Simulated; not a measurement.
# CaI2 (2H monolayer): band gap by G0W0 on PBE

Aim: the quasiparticle gap of CaI2 (2H monolayer), starting from PBE.

Main program and level: unnamed code; PBE, then G0W0 on it, plane waves, PAW.

## (1) Starting point

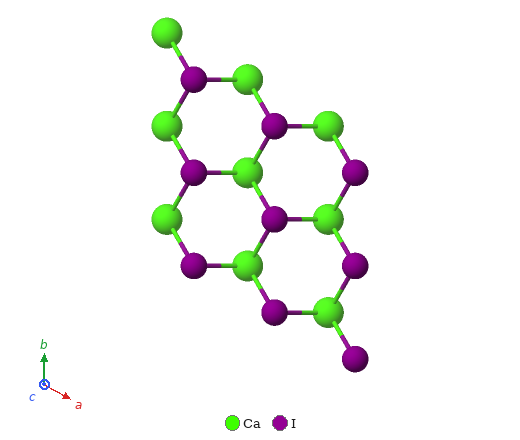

The cell as given, from above (calcium green, iodine purple). 3×3×1 cells are drawn.

The cell holds 3 atoms: 1 Ca and 2 I. Cell: a = 4.078 Å, b = 4.078 Å, c = 35.200 Å, α = 90.0°, β = 90.0°, γ = 120.0°. Vacuum lies along c.

The start is a generated structure, not a measured one. Spin-orbit coupling is left out unless a step names it. The default PAW set here is soft_2. Its files were made with PBE. The Coulomb interaction is cut off across the vacuum.

## (2) Relaxation

A relaxation at this level of theory: leftover forces would pass straight into the levels.

This step: DFT, PBE, plane waves, PAW.

Contents of input.yaml:

```yaml
crystal:
  lattice:
    - [4.07751534, 0.0, 0.0]
    - [-2.03875767, 3.5312318688, 0.0]
    - [0.0, 0.0, 35.2]
  atoms:
    - { symbol: Ca, position: [0.3333333333, 0.6666666667, 0.5] }
    - { symbol: I, position: [0.6666666667, 0.3333333333, 0.5565510807] }
    - { symbol: I, position: [0.6666666667, 0.3333333333, 0.4434489193] }
  periodic: [true, true, false]
kpoints:
  mp_grid: { grid: [6, 6, 1] }
hamiltonian:
  xc: pbe
scf:
  occupations: { method: fermi_dirac, width: 0.02 }
relax:
  f_tol: 0.01
  max_steps: 100
  cell: {}
output:
  write_density: true
  write_potential: true
  elf: true
  volumetric_format: npy
```

The run is started by

```console
$ dft run input.yaml --threads 4 --pin off --max-ram 13824MiB --backend cpu --events-out ev --progress --plain --runs-dir out
```

Numbers of over 12 decimals in the logs are rounded to 6 here.

Output:

```text
Engine: dft, aarch64-unknown-linux-gnu
Pseudopotentials: kind: paw
Pseudopotential: Ca, paw, valence charge 10, recommended cutoff 420 eV (normal), Ca.paw
Pseudopotential: I, paw, valence charge 17, recommended cutoff 420 eV (normal), I.paw
Functional definition: PBE
  parameter kappa = 0.804
  parameter beta = 0.066725
  exchange = pbe_x(kappa = kappa, mu = beta*pi^2/3)
  correlation = pbe_c(beta = beta)
Crystal: 3 atoms, lattice volume = 506.833 Å³
Basis set: ecut = 420 eV, 9885 PW (Γ), exchange–correlation on 60×60×480 points (8 copies of the dense FFT grid, shifted against one another)
Bands: 27, of which v1, the nominal top of the filled ones, is band 22 counted from 1 (21 counted from 0)
Symmetry: 12 space group operations
Space group: P-6m2 (ITA 187), of the structure as read, at distance tolerance 8.0e-5 Å
k-points: 7 of 36 (time reversal used)
Non-local potential: Ca, projectors of the file, l = 0: 3, l = 1: 2, l = 2: 2
Non-local potential: I, projectors of the file, l = 0: 2, l = 1: 2, l = 2: 2, l = 3: 2
PAW form: soft (Blöchl's): semilocal exchange-correlation on the pseudo side does not see the compensation charge
PAW one-centre angular grid: Ca, 110 points (default); XC on 64 Gauss nodes
PAW one-centre angular grid: I, 590 points (default); XC on 64 Gauss nodes
Initial density: superposition of atomic densities (neutral atoms: chi_scale 0, normalization atom), corrected by the library's trained network
Initial wavefunctions: pseudopotential atomic-orbital guess
Functional: x = pbe(κ = 0.804, μ = 0.219515), c = pbe(β = 0.066725)
SCF iter   1: F=—  HF=-16847.103537 eV  |F-HF|=—  |Δ(HF+E_count)|=         —  Δρ=7.74e-4  dr2=1.15e-2  ethr=1.77e-3  ⟨swp⟩=23.6  Hψ=1839  notcnv=0
preconditioner: auto → Resta (q_TF=auto, 1.815 Å⁻¹)  ε∞=1.6  [insulator: Δε(μ)=2.728 eV  Ē_g=8.768 eV  σ=0.020 eV  W_gap=1.00  n_scr=50 (ndim 8)  ℏωp=6.6 eV  f_vac=0.773  D(μ)=0.00/eV (n_scr^D=0)  ε∞_Penn≈1.6  vacuum switching on, ρ_ref=5.6e-3 e/Å³]
SCF iter   2: F=—  HF=-16847.103441 eV  |F-HF|=—  |Δ(HF+E_count)|=   9.66e-5  Δρ=4.12e-4  dr2=3.21e-3  ethr=2.62e-5  ⟨swp⟩=5.3  Hψ=545  notcnv=0  defer=8
SCF iter   3: F=—  HF=-16847.103150 eV  |F-HF|=—  |Δ(HF+E_count)|=   2.91e-4  Δρ=1.97e-4  dr2=2.50e-4  ethr=7.30e-6  ⟨swp⟩=3.7  Hψ=364  notcnv=0  defer=7
SCF iter   4: F=—  HF=-16847.104030 eV  |F-HF|=—  |Δ(HF+E_count)|=   8.80e-4  Δρ=3.41e-5  dr2=8.80e-6  ethr=5.68e-7  ⟨swp⟩=3.4  Hψ=342  notcnv=0  defer=7
SCF iter   5: F=—  HF=-16847.104088 eV  |F-HF|=—  |Δ(HF+E_count)|=   5.80e-5  Δρ=8.21e-6  dr2=3.48e-7  ethr=2.00e-8  ⟨swp⟩=3.6  Hψ=411  notcnv=0  defer=7
SCF iter   6: F=-16847.104089 eV  HF=-16847.104089 eV  |F-HF|=1.65e-7  |Δ(HF+E_count)|=   9.20e-7  Δρ=2.17e-6  dr2=2.96e-8  ethr=2.27e-10  ⟨swp⟩=13.9  Hψ=1540  notcnv=0
SCF 1 converged in 6 iterations: F = -16847.104089 eV  dr2 = 2.96e-8
  greatest PAW one-centre occupation: 0.999 electrons in one spin orbital (limit 2), on the I atom at site 2 (counted from 0), in its partial waves of l = 2
relax step   1: F+E_penalty+E_count = -16847.10408934 eV  Δ(F+E_penalty+E_count) = +0.000e0 eV  max|allowed force component| = 1.642e-1 eV/Å  Δτ_max = 0.0000 Å  P = +3.260 N/m  Ω = 506.833 Å³  fix = [c, alpha, beta]  reactions: c +0.000 N/m  (6 SCF iters, dr2 threshold 1.00e-7 eV, accepted)
[...]
relax step   2: F+E_penalty+E_count = -16847.24681024 eV  Δ(F+E_penalty+E_count) = -1.427e-1 eV  max|allowed force component| = 1.061e-1 eV/Å  Δτ_max = 0.0285 Å  P = +1.482 N/m  Ω = 543.501 Å³  energy of the carried Pulay correction = -6.435e-4 eV  fix = [c, alpha, beta]  reactions: c +0.000 N/m  (6 SCF iters, dr2 threshold 3.00e-7 eV, accepted)
[...]
relax step   3: F+E_penalty+E_count = -16847.29225614 eV  Δ(F+E_penalty+E_count) = -4.545e-2 eV  max|allowed force component| = 5.507e-2 eV/Å  Δτ_max = 0.0022 Å  P = +0.218 N/m  Ω = 574.996 Å³  energy of the carried Pulay correction = -1.161e-3 eV  fix = [c, alpha, beta]  reactions: c +0.000 N/m  (6 SCF iters, dr2 threshold 3.00e-7 eV, accepted)
[...]
relax step   4: F+E_penalty+E_count = -16847.29198757 eV  Δ(F+E_penalty+E_count) = +2.686e-4 eV  max|allowed force component| = 1.162e-1 eV/Å  Δτ_max = 0.0438 Å  P = +0.018 N/m  Ω = 587.158 Å³  energy of the carried Pulay correction = -1.354e-3 eV  fix = [c, alpha, beta]  (5 SCF iters, dr2 threshold 1.90e-7 eV, rejected (line search))
[...]
relax step   5: F+E_penalty+E_count = -16847.29467804 eV  Δ(F+E_penalty+E_count) = -2.422e-3 eV  max|allowed force component| = 5.787e-3 eV/Å  Δτ_max = 0.0150 Å  P = +0.086 N/m  Ω = 580.961 Å³  energy of the carried Pulay correction = -1.256e-3 eV  fix = [c, alpha, beta]  reactions: c +0.000 N/m  (9 SCF iters, accepted)
[...]
relax step   6: F+E_penalty+E_count = -16847.29488658 eV  Δ(F+E_penalty+E_count) = -2.085e-4 eV  max|allowed force component| = 8.155e-4 eV/Å  Δτ_max = 0.0038 Å  P = +0.003 N/m  Ω = 583.990 Å³  energy of the carried Pulay correction = -1.304e-3 eV  fix = [c, alpha, beta]  reactions: c +0.000 N/m  (6 SCF iters, dr2 threshold 9.39e-9 eV, accepted)
[...]
relax step   7: F+E_penalty+E_count = -16847.29617647 eV  Δ(F+E_penalty+E_count) = -1.290e-3 eV  max|allowed force component| = 8.232e-4 eV/Å  Δτ_max = 0.0000 Å  P = +0.014 N/m  Ω = 583.990 Å³  fix = [c, alpha, beta]  reactions: c +0.000 N/m  stress off target by 1.36e-2 N/m on what of the cell is left free  SCF on the basis re-selected at this cell (its energy is not comparable with the rows above)  (9 SCF iters)
basis re-selected at this cell: Δ(F+E_penalty+E_count) = -1.290e-3 eV, ΔP = +0.011 N/m vs the last step (what re-selecting the basis moved, of the pressure what is left beyond the Pulay correction that the steps carried, after the strain that the cell walked since its last selection, with what the two solves' SCF thresholds leave and, on support functions, any second-order correction that the steps lacked; it is no m [...]
SCF converged after 9 iterations
Free energy (F): -16847.296176 eV
Harris-Foulkes:  -16847.296176 eV  (|F-HF|=3.64e-11)
Internal energy: -16847.296176 eV  (E = F + TS)
E sigma→0 (E₀):  -16847.296176 eV
Fermi energy:    -5.070662 eV
--- Per-component energies (eV) ---
  E_band       = -1420.772558
  E_kinetic    = 654.503204
  E_local      = -76173.341516  (includes V_loc(G=0)·N_el)
  E_nonlocal   = -117.445530
  E_hartree    = 37771.447307
  E_xc         = -393.244110
  E_vxc        = -428.158353  (∫ρ·V_xc dr)
  E_paw        = -10491.716494  (= ΣΔE_a)
  E_vpaw       = -899.224887  (= ΣTr[D̂ρ^β])
  E_aug_tail   = -0.000028  (compensation charges beyond the density's cutoff)
  E_ewald      = 31902.500991
  E_smearing   = -0.000000  (= −TS)
  E_closure    = 0.000000  (closes the sum)
  Σ components = -16847.296176   (vs F -16847.296176, Δ=0.00e0)
--- Forces (eV/Å), atoms counted from 1 ---
  atom   1  Ca    -0.00000000     0.00000000    -0.00000000
  atom   2  I     -0.00000000     0.00000000     0.00082320
  atom   3  I     -0.00000000     0.00000000    -0.00082320
  max |Σ_I F_I| component: 3.35e-17 eV/Å
--- 2D stress c σ (N/m, compression-positive) ---
        0.013573      -0.000000       0.000000
       -0.000000       0.013573       0.000000
        0.000000       0.000000       0.000000
  P = ½ c Tr σ = 0.0136 N/m
--- Band table (eV; the first three rows and the last of 7) ---
  k-point 0: bands = [... 18 lower, -7.0346, -7.0346, -6.7263, -6.7263, -2.5416, -2.3895, -1.8879, -1.8879, ... 1 higher]
  k-point 1: bands = [... 18 lower, -7.2755, -7.0988, -7.0003, -6.8871, -2.7342, -1.8292, -1.8019, -1.7869, ... 1 higher]
  k-point 2: bands = [... 18 lower, -8.0931, -7.2248, -7.1686, -6.9364, -3.2417, -1.6086, -1.4748, -1.4704, ... 1 higher]
  k-point 6: bands = [... 18 lower, -8.2565, -8.2111, -7.9125, -6.8817, -2.7821, -1.7814, -1.1579, -1.0192, ... 1 higher]
--- Relaxed structure (6 steps of the walk, 5 accepted, 1 SCFs on fresh bases) ---
  F+E_penalty+E_count = -16847.29617647 eV   max|allowed force component| = 8.232e-4 eV/Å   (the final SCF, on the basis selected at the relaxed cell)
  cell:  # Å, volume = 583.9898 Å³
    - [4.376894, 0, 0.0]
    - [-2.188447, 3.790501, 0.0]
    - [0.0, 0.0, 35.2]
  atoms:
    - { symbol: Ca, position: [0.333333, 0.666667, 0.5] }
    - { symbol: I, position: [0.666667, 0.333333, 0.555272] }
    - { symbol: I, position: [0.666667, 0.333333, 0.444728] }
```

The job ended after 17 s (4 threads of Arm Neoverse V1, shared host; peak memory 0.83 GiB).

Step by step:

```
step  energy less that of the first step (eV)  largest force component (eV/Å)  volume (Å³)
   1                                   0.0000                          0.1642       506.83
   2                                  -0.1427                          0.1061       543.50
   3                                  -0.1882                          0.0551       575.00
   4                                  -0.1879                          0.1162       587.16
   5                                  -0.1906                          0.0058       580.96
   6                                  -0.1908                          0.0008       583.99
  7*                                  -0.1921                          0.0008       583.99
```

Relaxation steps marked * repeat the geometry before them on a plane-wave basis chosen anew for their cell, so energy and pressure can jump there. Relaxation step 4 was tried and not accepted.

The run keeps the 12 symmetry operations that it works with, so distortions that break them were not tested.

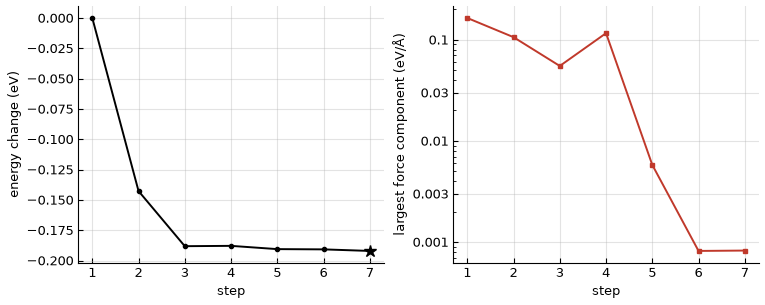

Energy and largest force along the relaxation. Stars mark steps on a basis chosen anew.

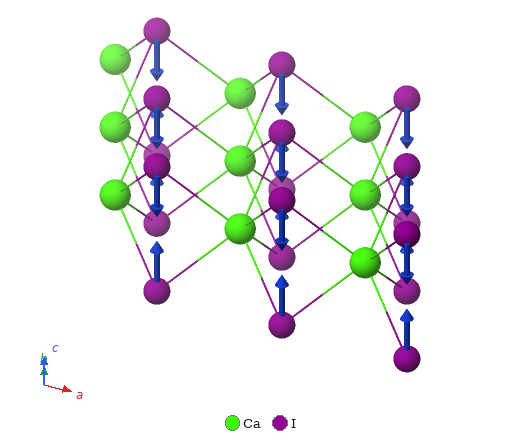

Displacements in the relaxation, exaggerated, measured against the changing cell; the longest in the cell stands for 0.05 Å. 3×3×1 cells are drawn.

| cell as run | before | after | change |
| --- | --- | --- | --- |
| a (Å) | 4.078 | 4.377 | +7.3 % |
| b (Å) | 4.078 | 4.377 | +7.3 % |

The atoms that moved most (Å, along periodic axes as changes of fractional coordinates times the final cell, across vacuum about the mean position):

| atom | dx | dy | dz | length |
| --- | --- | --- | --- | --- |
| I3 | 0.000 | 0.000 | 0.045 | 0.045 |
| I2 | 0.000 | 0.000 | -0.045 | 0.045 |

Final coordinates:

```xyz
3
Lattice="4.3769 0.0000 0.0000 -2.1884 3.7905 0.0000 0.0000 0.0000 35.2000" Properties=species:S:1:pos:R:3
Ca    0.0000    2.5270   17.6000
I     2.1884    1.2635   19.5456
I     2.1884    1.2635   15.6544
```

## (3) Bands along the symmetry lines

The cheap functional maps the bands first; the places of the edges decide which points the dearer methods must see.

The cell differs from the one that the last finished run ended in (c 35.200 → 31.000 Å).

Contents of input.yaml:

```yaml
crystal:
  lattice:
    - [4.3768936051, 0.0, 0.0]
    - [-2.1884468026, 3.7905010517, 0.0]
    - [0.0, 0.0, 31.0]
  atoms:
    - { symbol: Ca, position: [0.3333333333, 0.6666666667, 0.5] }
    - { symbol: I, position: [0.6666666667, 0.3333333333, 0.5627600542] }
    - { symbol: I, position: [0.6666666667, 0.3333333333, 0.4372399458] }
  periodic: [true, true, false]
kpoints:
  mp_grid: { grid: [6, 6, 1] }
  band_path:
    path:
      - [0, 0, 0]
      - [0.5, 0, 0]
      - [0.3333333333333, 0.3333333333333, 0]
      - [0, 0, 0]
    npoints: 10
hamiltonian:
  xc: pbe
scf:
  occupations: { method: fermi_dirac, width: 0.02 }
  n_extra_bands: 5
output:
  eigenvalues: true
  forces: true
  stress: true
  write_density: true
  write_potential: true
  elf: true
  volumetric_format: npy
```

Output:

```text
[...]
Crystal: 3 atoms, lattice volume = 514.309 Å³
Basis set: ecut = 420 eV, 10129 PW (Γ), exchange–correlation on 60×60×432 points (8 copies of the dense FFT grid, shifted against one another)
Bands: 27, of which v1, the nominal top of the filled ones, is band 22 counted from 1 (21 counted from 0)
Symmetry: 12 space group operations
[...]
k-points: 7 of 36 (time reversal used)
[...]
SCF iter   1: F=—  HF=-16847.295615 eV  |F-HF|=—  |Δ(HF+E_count)|=         —  Δρ=7.72e-4  dr2=1.18e-2  ethr=1.77e-3  ⟨swp⟩=21.6  Hψ=1840  notcnv=0
[...]
SCF iter   6: F=-16847.296175 eV  HF=-16847.296175 eV  |F-HF|=1.93e-7  |Δ(HF+E_count)|=   2.07e-7  Δρ=1.97e-6  dr2=2.40e-8  ethr=2.27e-10  ⟨swp⟩=22.6  Hψ=1776  notcnv=0
SCF 1 converged in 6 iterations: F = -16847.296175 eV  dr2 = 2.40e-8
[...]
NSCF: frozen V_eff on 31 k-points
WARN: The output density's exchange-correlation potential varies sharply where the density is thin. Do not read a vacuum level from v_tot or v_xc, or from such a field of the output density. On a cell that repeats whose density bears no net charge and no dipole along the vacuum's axis use v_es (v_loc + v_h of the components); under efield.dipole_correction with no amplitude use v_es + v_field, which holds any externa [...]
SCF converged after 6 iterations
Free energy (F): -16847.296175 eV
[...]
Internal energy: -16847.296175 eV  (E = F + TS)
E sigma→0 (E₀):  -16847.296175 eV
Fermi energy:    -5.070825 eV
[...]
--- Forces (eV/Å), atoms counted from 1 ---
  atom   1  Ca     0.00000000    -0.00000000     0.00000000
  atom   2  I     -0.00000000    -0.00000000     0.00079713
  atom   3  I     -0.00000000    -0.00000000    -0.00079713
  max |Σ_I F_I| component: 2.20e-17 eV/Å
--- 2D stress c σ (N/m, compression-positive) ---
        0.013478      -0.000000       0.000000
       -0.000000       0.013478       0.000000
        0.000000       0.000000       0.000000
  P = ½ c Tr σ = 0.0135 N/m
--- Band table (eV; the first three rows and the last of 7) ---
  k-point 0: bands = [... 18 lower, -7.0348, -7.0348, -6.7265, -6.7265, -2.5417, -2.3897, -1.8881, -1.8881, ... 1 higher]
  k-point 1: bands = [... 18 lower, -7.2757, -7.0991, -7.0005, -6.8873, -2.7344, -1.8294, -1.8021, -1.7871, ... 1 higher]
  k-point 2: bands = [... 18 lower, -8.0934, -7.2250, -7.1689, -6.9366, -3.2418, -1.6088, -1.4750, -1.4705, ... 1 higher]
  k-point 6: bands = [... 18 lower, -8.2567, -8.2113, -7.9127, -6.8819, -2.7822, -1.7816, -1.1581, -1.0194, ... 1 higher]
```

Run time: 8.1 s. Hardware: 4 threads; peak memory 0.8 GiB.

Numbers from this step:

| Property | Result |
| --- | --- |
| filled bands | 22 |
| gap | 3.319 eV |
| valence top at | Γ |
| conduction bottom at | M |
| least direct gap | 3.488 eV |
| cell height | 31 Å |
| thickness between outer atoms | 3.891 Å |
| ionisation potential (top face) | 6.727 eV |
| electron affinity (top face) | 3.407 eV |

The gap is indirect, with the least direct gap 0.17 eV higher.

The electronic bands at the labelled points (eV, zero at the top of the highest nominally filled band):

```
point  band 19  band 20  band 21  band 22  band 23  band 24  band 25  band 26
    Γ    -0.31    -0.31     0.00     0.00     4.18     4.34     4.84     4.84
    M    -1.59    -0.57    -0.56    -0.17     3.32     5.27     5.50     5.55
    K    -1.53    -1.48    -1.19    -0.16     3.94     4.94     5.57     5.71
    Γ    -0.31    -0.31     0.00     0.00     4.18     4.34     4.84     4.84
```

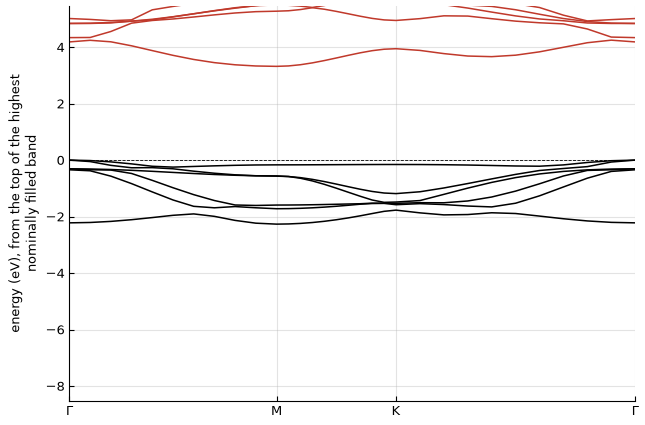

Electronic bands along the path; lines of filled and empty bands in two colours.

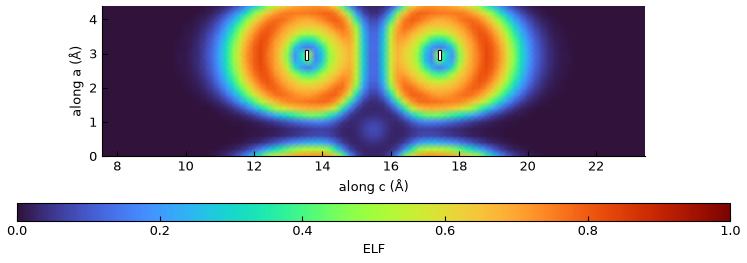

ELF in the ca plane at fractional y = 0.333, with atoms of I within 0.2 Å of it. It is the smooth field of the valence electrons, not physical close to the nuclei. The far vacuum is left out of the map.

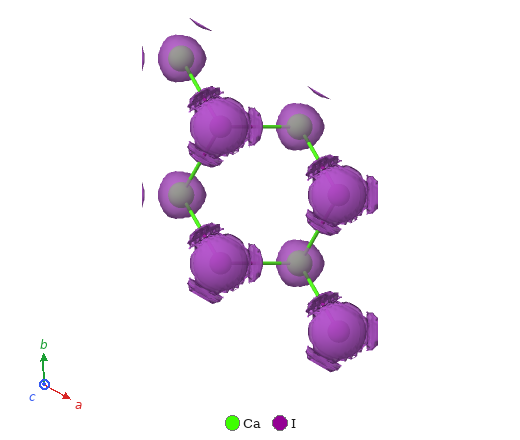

Surface of ELF = 0.79. 2×2×1 cells are drawn.

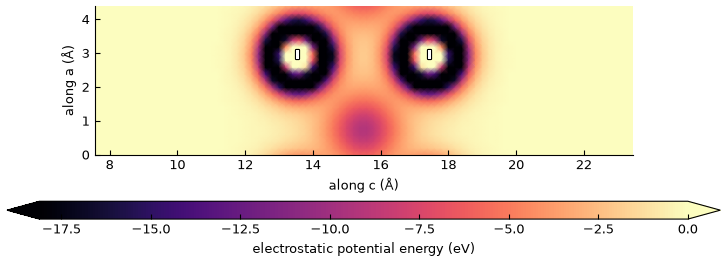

Electrostatic potential energy in the ca plane at fractional y = 0.333, with atoms of I within 0.2 Å of it. With pseudopotentials it is smooth inside the atoms' cores, unlike the true potential. The far vacuum is left out of the map.

(Continued in part 2 of 2.)

[Paths, hosts, dates, memory and timing lines, banners, echoed tables and standing remarks are left out of the program output.]

[Logs are printed without paths, hosts, clocks, repeated set-up lines and the standing remarks that a program may print on its own settings, such as how far it seeks lower states.]

[Runs of the session that timed out or met a known fault of the program may be left out.]

[Cells called generated may have been cut or substituted from an entry of the Crystallography Open Database or the Materials Project.]

[Hosts, paths, dates, database ids (printed as entryN), source tags and the programs' standing remarks are cut or masked in the printed files.]
